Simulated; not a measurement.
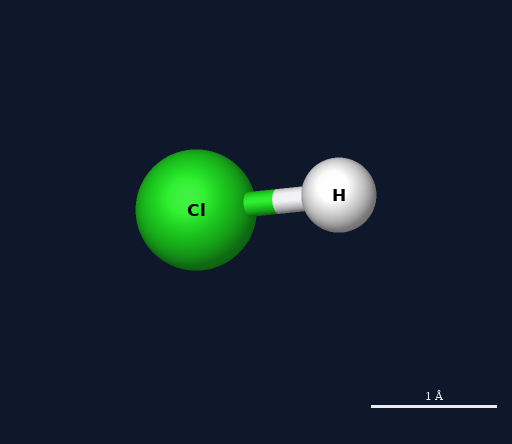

Rendered structure (ball-and-stick style).

The geometry was computed by an optimisation with PBE0-D4/def2-TZVP.

Describe the molecule.

Formula HCl. This geometry has C∞v symmetry.

Cost: the PBE0-D4/def2-TZVP relaxation behind this (2 atoms in its input) took 0.7 s (wall time) on 4 threads of Arm Neoverse V1. The host was shared with other jobs. The program was a development build.
